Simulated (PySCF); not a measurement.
**C3H14AlNOSi (SMILES C[N+](C)(C)[AlH2-][O][SiH3]): density, localisation and related maps**

Input file:

```
{"job": {"kind": "nmr", "xc": "PBE0", "basis": "pcSseg-1"}, "charge": 0, "multiplicity": 1}
C     -0.964348     1.320106    -0.386911
N     -0.936229    -0.110447    -0.132954
C     -0.834178    -0.386099     1.290277
C     -2.121619    -0.743406    -0.685353
Al     0.665749    -0.952314    -1.124972
O      1.968876    -0.147763    -0.403665
Si     3.231835     0.604217     0.273803
H     -0.938669     1.483563    -1.464716
H     -0.075688     1.777368     0.045559
H     -1.860694     1.788949     0.033931
H      0.060565     0.094236     1.683573
H     -0.730628    -1.462248     1.431226
H     -1.713892    -0.028389     1.837001
H     -2.155148    -0.557662    -1.757638
H     -2.050684    -1.819327    -0.534378
H     -3.038440    -0.367324    -0.219459
H      0.465209    -2.437670    -0.705413
H      0.316918    -0.511268    -2.576532
H      3.174713     2.011939    -0.135306
H      3.063146     0.504970     1.730591
H      4.464288    -0.044488    -0.168041
```

Launched as:

```sh
OMP_NUM_THREADS=1 python probes_run.py task.json out
```

Geometry: GFN2-xTB.

Theory: PBE0/pcSseg-1, SCF density, gas phase, non-relativistic (PySCF).

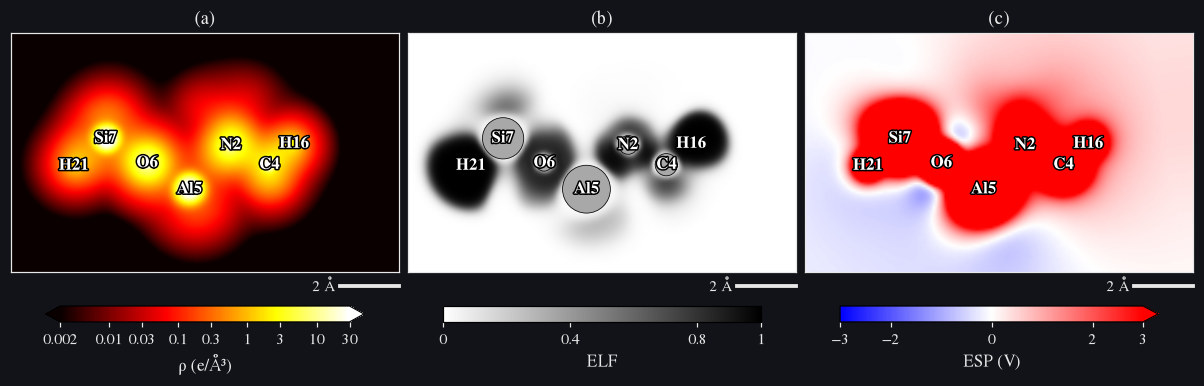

Figure 1. (a) electron density; (b) ELF; (c) molecular electrostatic potential on the plane of atoms N2, Al5 and O6. Grey discs cover the atomic cores in the ELF map.

What do the fields say about this system?

Answer. Atoms in the plane: N, C, Al, O, Si and H.
C–N (1.45 Å): the density is about 1.9 e/Å³ at the midpoint; the ELF peaks at about 0.95 between the atoms (localised, covalent bonding).
Si–O (1.62 Å): ρ at the midpoint is about 1.2 e/Å³; the ELF peaks at about 0.85 between the atoms, as expected for a polar covalent bond.
Al–O (1.69 Å): the density is about 0.82 e/Å³ at the midpoint; the ELF peaks at about 0.85 in the valence shell of O, 0.6 Å from its nucleus, and is about 0.40 at the midpoint.
Al–N (2.06 Å): the density is about 0.49 e/Å³ at the midpoint; the ELF peaks at about 0.95 in the valence shell of N, 0.7 Å from its nucleus, and is about 0.75 at the midpoint.
C–H (1.10 Å): ρ at the midpoint is about 2 e/Å³; the ELF climbs to about 1 towards the hydrogen, as it does in any bond to H (an ordinary covalent bond to hydrogen).
In this plane, outside the dense part of the molecule, the potential is most negative (−1.1 V) near O6.

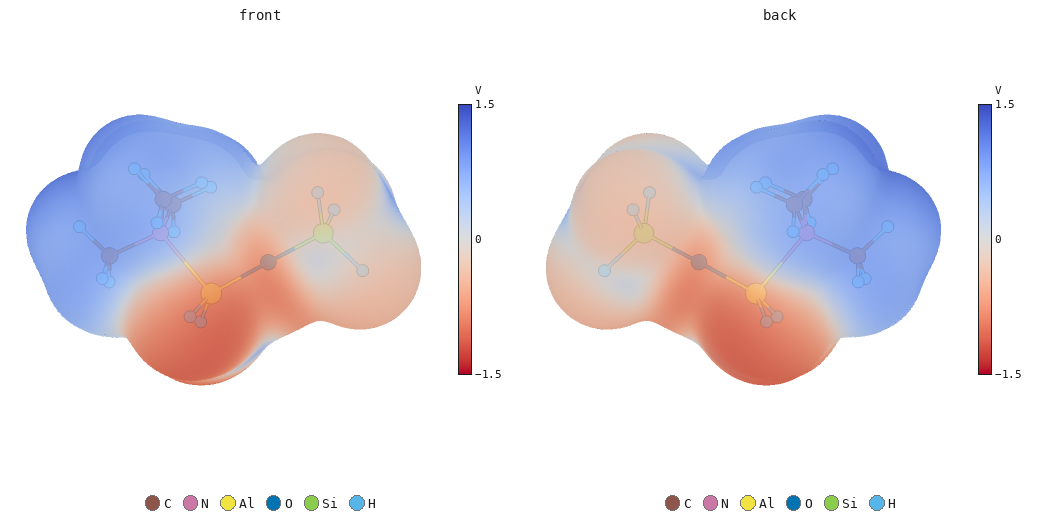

Figure 2. The electrostatic potential painted on the density surface at 0.001 e/bohr³, seen from the front and from behind; red is negative and blue positive.

Describe the electrostatic potential map.

Answer. The most negative region (about −1.1 V) lies over H17 and H18, the most positive (about +1.2 V) over H10, H13 and H16.

Timing: the PBE0/pcSseg-1 NMR shielding run behind this (21 atoms in its input) took 85 s (wall time) on one thread of Arm Neoverse N1, with a peak memory of 0.93 GiB. The host was shared, so the time is rough.
